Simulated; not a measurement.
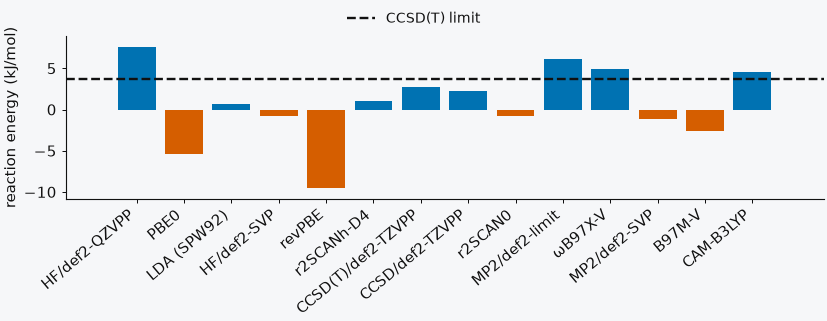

Electronic reaction energy of CH₈NPSSi (C[SiH2]NPS) + BNH₄ (BN) → BPNH₅S (NBPS) + CH₇NSi (C[SiH2]N) (SMILES in brackets) at several levels (functionals in def2-TZVPP unless a basis is named), isolated molecules at PBE0-D4 triple-zeta geometries, minima by their frequencies, no zero-point or thermal terms. The line is frozen-core CCSD(T) at the basis limit (MP2 extrapolated from triple and quadruple zeta, plus CCSD(T) less MP2 in a smaller set). No dispersion term is added to PBE0, revPBE, r2SCAN0 and CAM-B3LYP. The distance of HF/def2-SVP, CCSD(T)/def2-TZVPP, CCSD/def2-TZVPP and MP2/def2-SVP to the limit includes basis error.

### Which level comes closest to the line (CCSD(T) limit), and which misses most?

Closest CAM-B3LYP (4.5 kJ/mol) and CCSD(T)/def2-TZVPP (2.8 kJ/mol), against 3.7 kJ/mol; farthest revPBE (−9.5 kJ/mol).

### Give the values.

| level | kJ/mol | less CCSD(T) limit |
| --- | --- | --- |
| HF/def2-QZVPP | 7.6 | 3.9 |
| PBE0 | −5.4 | −9.1 |
| LDA (SPW92) | 0.7 | −3.0 |
| HF/def2-SVP | −0.7 | −4.4 |
| revPBE | −9.5 | −13.1 |
| r2SCANh-D4 | 1.0 | −2.7 |
| CCSD(T)/def2-TZVPP | 2.8 | −0.9 |
| CCSD/def2-TZVPP | 2.3 | −1.4 |
| r2SCAN0 | −0.8 | −4.5 |
| MP2/def2-limit | 6.2 | 2.5 |
| ωB97X-V | 5.0 | 1.3 |
| MP2/def2-SVP | −1.1 | −4.8 |
| B97M-V | −2.6 | −6.3 |
| CAM-B3LYP | 4.5 | 0.9 |
| CCSD(T) limit | 3.7 | 0.0 |

Known limits of this run: one conformer of each flexible molecule.
